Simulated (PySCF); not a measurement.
## A study: C₄H₁₁N, SMILES `CC(C)(C)N`

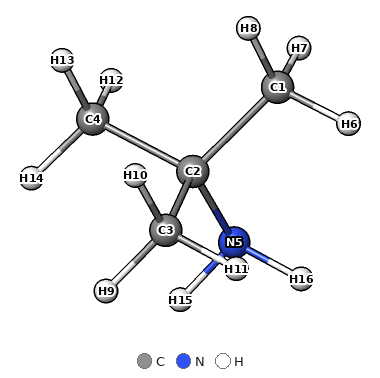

The molecule, with its atoms numbered as below. No frequency check shows the geometry to be a minimum.

Geometry (Å), atoms numbered from 1:

```
C1      -1.2525   -0.7935    0.3673
C2       0.0000   -0.0040   -0.0195
C3      -0.0010    1.3560    0.6992
C4       1.2536   -0.7919    0.3674
N5      -0.0001    0.1350   -1.4726
H6      -2.1494   -0.2325    0.1133
H7      -1.2719   -1.7352   -0.1739
H8      -1.2620   -0.9971    1.4347
H9       0.8823    1.9317    0.4255
H10     -0.0006    1.2196    1.7777
H11     -0.8849    1.9306    0.4255
H12      1.2742   -1.7336   -0.1739
H13      1.2633   -0.9955    1.4347
H14      2.1498   -0.2296    0.1133
H15      0.8194    0.6492   -1.7778
H16     -0.8202    0.6481   -1.7778
```

### 1. Bonding charge

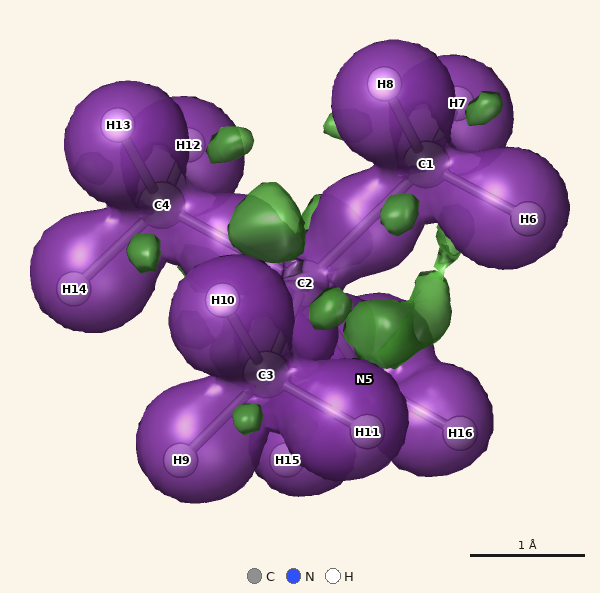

Deformation density (molecule less spherical, spin-averaged free atoms at the same positions), surfaces at ±0.1 e/Å³; purple: gain, green: loss.

Computed with PySCF, ωB97X/def2-SVPD, geometry: GFN2-xTB.

Question: How much density has each bond gained at its critical point, relative to the free atoms?

Answer: N5–H15 and N5–H16: +0.85 e/Å³ at the bond critical point (bond length 1.01 Å). C1–H7 and C4–H12: +0.70 e/Å³ at the bond critical point (bond length 1.09 Å). C1–H8 and C4–H13: +0.68 e/Å³ at the bond critical point (bond length 1.09 Å). C3–H10: +0.68 e/Å³ at the bond critical point (bond length 1.09 Å). C3–H11 and C3–H9: +0.68 e/Å³ at the bond critical point (bond length 1.09 Å). C1–H6 and C4–H14: +0.68 e/Å³ at the bond critical point (bond length 1.09 Å). C2–C4 and C1–C2: +0.48 e/Å³ at the bond critical point (bond length 1.53 Å). C2–C3: +0.48 e/Å³ at the bond critical point (bond length 1.54 Å). C2–N5: +0.34 e/Å³ at the bond critical point (bond length 1.46 Å). In all, 3.4 electrons gather in the regions of gain relative to the promolecule.

### 2. Bond critical points

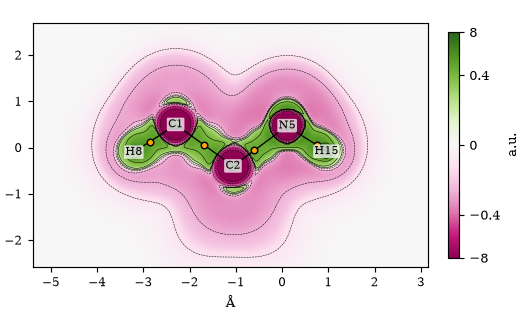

Negative Laplacian of the density (−∇²ρ) in the plane of C1, C2, N5, H8 and H15 (green positive, pink negative, colour scale in a.u., logarithmic beyond ±0.04), with bond paths and bond critical points (dots).

Question: At which bond critical points in this plane is charge locally concentrated, and at which depleted?

Answer: Concentrated (∇²ρ < 0): N5–H15 (−1.55 a.u.); C1–H8 (−1.01 a.u.); C2–N5 (−0.77 a.u.); C1–C2 (−0.58 a.u.). At none is it depleted.

Question: Where along N5–H15 does the critical point lie?

Answer: 0.76 Å from N5 and 0.25 Å from H15.

### 3. Local ionisation energy

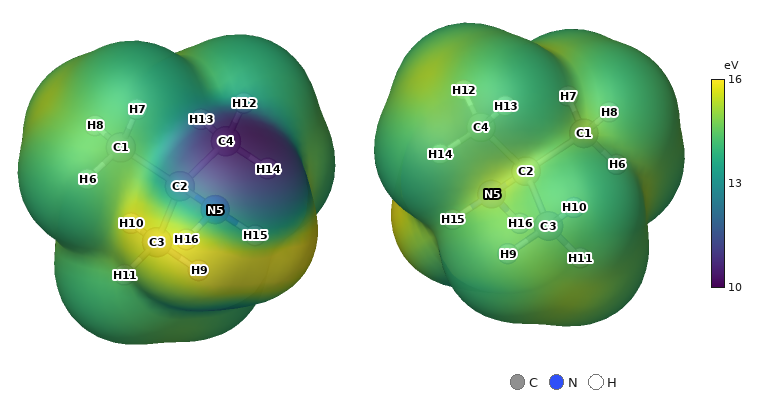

Average local ionisation energy on the surface of electron density 0.001 a.u. (back view left, front view right).

Question: Locate the minima of the map.

Answer: The lowest value is 10.3 eV, 2.1 Å from N5. Further minima include 12.7 eV, near H16 (1.69 Å) and H15 (1.83 Å), over N5 (2.1 Å); 14.0 eV, 1.4 Å from H14, and at like points elsewhere. For comparison, the highest occupied orbital lies at −9.3 eV.

### 4. Excited states

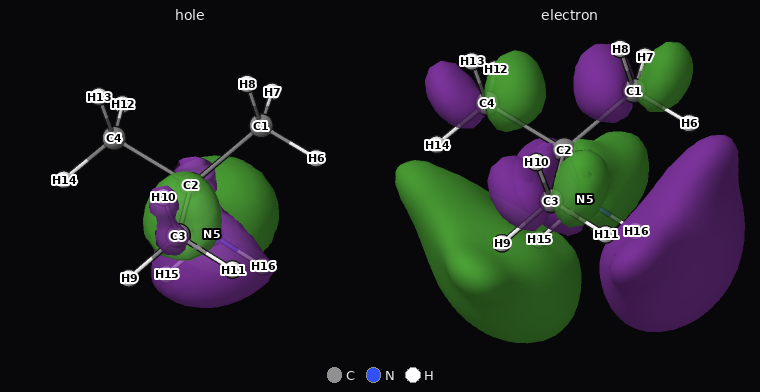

Leading natural transition orbital pair of S₂ (TDA singlet states); the surfaces enclose about 78 % of each orbital's density.

Method: ωB97X/6-31G*; geometry: GFN2-xTB; program: PySCF. Without diffuse functions Rydberg states are missing, so the states' numbers hold for this basis only.

Question: Give its energy and the atoms that hole and electron lie on.

Answer: 9.27 eV (134 nm), f = 0.026; the leading pair carries 99 %; hole on N5 (68 %), C2 (8 %) and C3 (7 %), electron on N5 (22 %) and H15 and H16 (22 % each); their centroids lie 0.6 Å apart. In canonical orbitals it is mainly HOMO → LUMO+2 (84 %). The HOMO–LUMO gap is 13.28 eV.

### 5. In an electric field

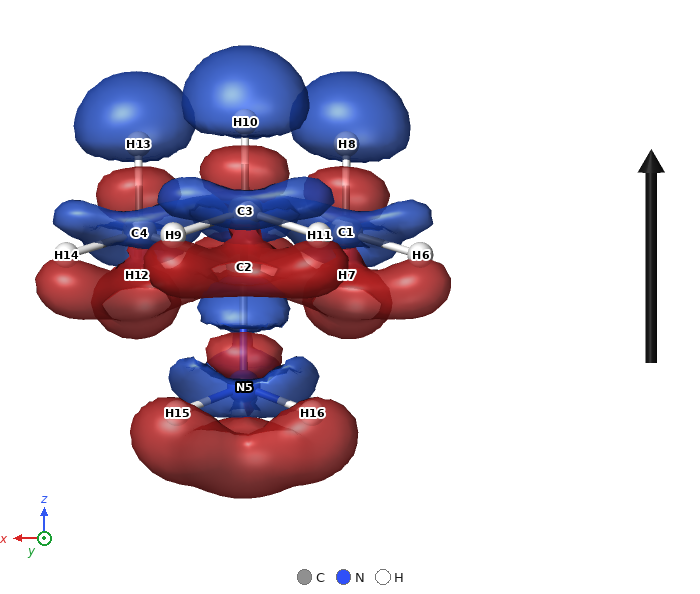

Change of the electron density in a uniform field of 0.26 V/Å along +z (arrow), surfaces at ±0.002 e/Å³ (red: gain, blue: loss).

Level of theory: PBE0/def2-SVPD (PySCF), at a geometry from GFN2-xTB.

The field was applied in both directions; the picture shows the one opposite to the script's first.

Question: What dipole is induced, and what polarisability does it imply?

Answer: The induced dipole is 0.75 D (along the field); α along this axis, from the fields in both directions, is 59 bohr³ (8.8 Å³).

### 6. Removing or adding an electron

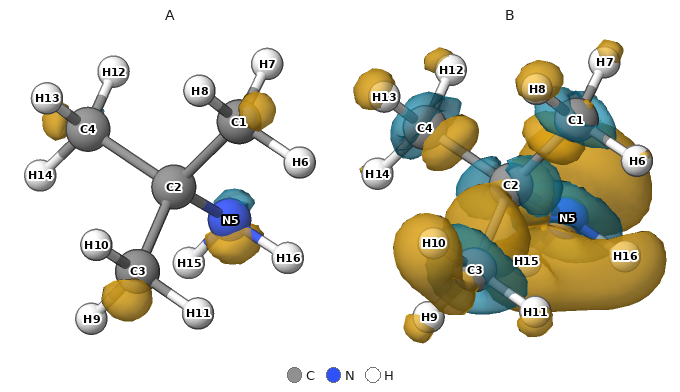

The two Fukui functions at ±0.03 e/Å³ (yellow positive, teal negative).

Level of theory: TPSS/6-311G** (PySCF), at a geometry from GFN2-xTB.

Question: Which panel is f⁻ (electron removed) and which f⁺ (electron added)?

Answer: A is f⁺, B is f⁻. f⁻ (Hirshfeld-condensed) is largest on N5 (0.31); the vertical ionisation energy is 8.75 eV (the stability of the cation's solution wasn't checked). f⁺ (Hirshfeld-condensed) is largest on H15 and H16 (0.10 each), H8 and H13 (0.07 each) and H10 (0.07); the vertical electron affinity is −2.57 eV (the stability of the anion's solution wasn't checked; negative, but this basis has no diffuse functions, so it doesn't show that the anion is unbound).

Question: What chemical potential and hardness follow from the two energies?

Answer: μ = −(I + A)/2 = −3.09 eV and η = I − A = 11.33 eV.

### 7. Localised orbitals

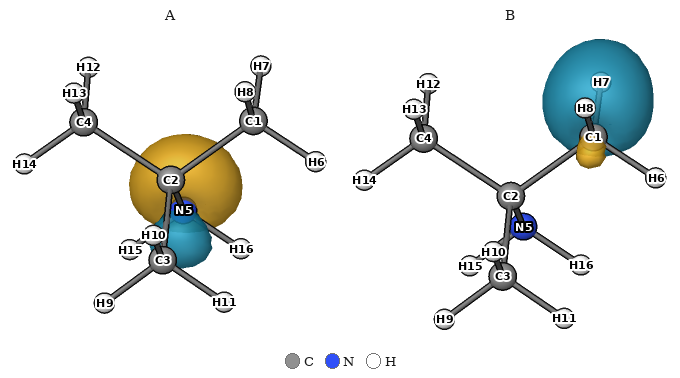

Intrinsic bond orbitals (IBO), occupied; each surface holds about 70 % of the orbital's density. Energies are diagonal elements of the Fock matrix.

Computed with PySCF, B3LYP/def2-SVP, geometry: GFN2-xTB.

Question: What does each orbital represent in a Lewis picture?

Answer: By panel:
- A: lone pair on N5 (sp4.6-type) (N5 98 %; −7.3 eV)
- B: σ bond C1–H7 (C1 57 %, H7 43 %; −12.5 eV)

The PySCF runs shown took 11 s, 57 s, 23 s, 84 s and 6.5 s on 1 thread of AMD EPYC 9R45 96-Core Processor (Zen 5), on a shared host.
